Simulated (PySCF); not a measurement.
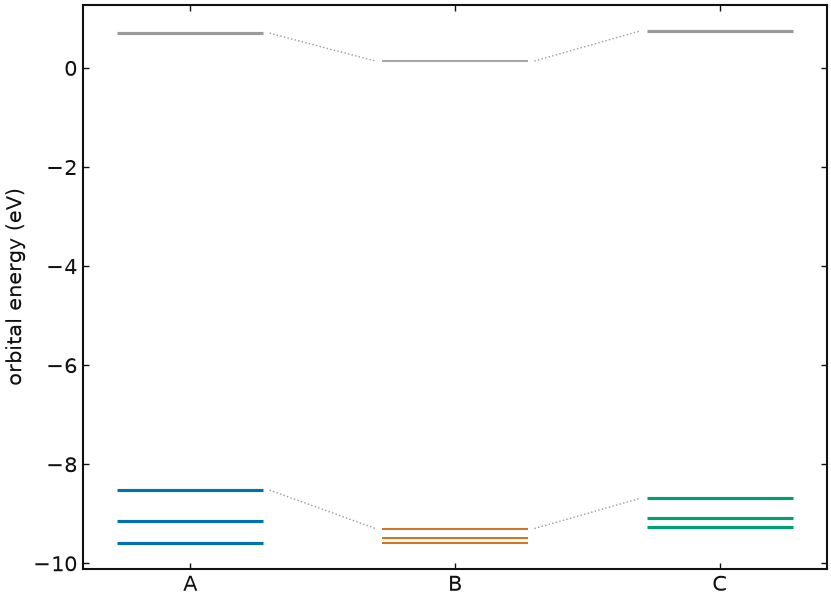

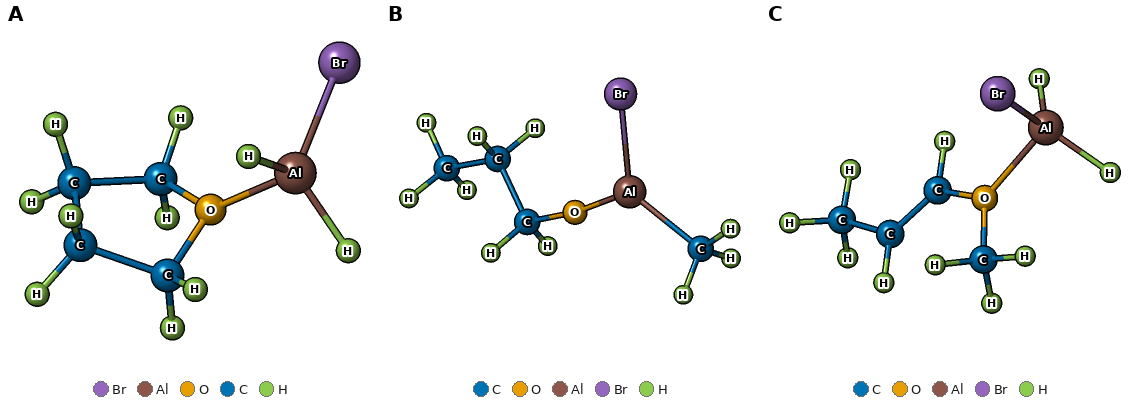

Related molecules: A is C₄H₁₀AlBrO, SMILES [Br][AlH2-][O+]1CCCC1, singlet; B is C₄H₁₀AlBrO, SMILES CCC[O][Al]([CH3])[Br], singlet; C is C₄H₁₀AlBrO, SMILES C/C=C/[O+](C)[AlH2-][Br], singlet. Frontier orbital energies, CAM-B3LYP/def2-SVPD with PySCF, at a GFN2-xTB geometry (no frequency check); drawn are at most three filled levels and, in grey, the LUMO with any level within 0.03 eV of it; dotted lines join the HOMOs and the LUMOs.

### What does the change do to the frontier levels?

From A to B the HOMO falls by 0.77 eV and the LUMO falls by 0.56 eV, so the separation goes from 9.22 to 9.44 eV. From A to C the HOMO falls by 0.16 eV and the LUMO hardly moves, so the separation goes from 9.22 to 9.44 eV.

Caveats, for all or some of the runs: empty levels above zero depend strongly on the basis; one conformer of a flexible molecule; spin-orbit coupling is left out, and with Br it can shift these levels and split any degenerate set; the tight-binding geometry is rougher than a DFT one and adds to the error.

Timing: 3 timed runs behind this (TDDFT CAM-B3LYP/def2-SVPD; inputs of 17 atoms) took 2.3 to 2.6 min of wall time each, on one thread of Arm Neoverse N1. The hosts were shared, so the times are rough.
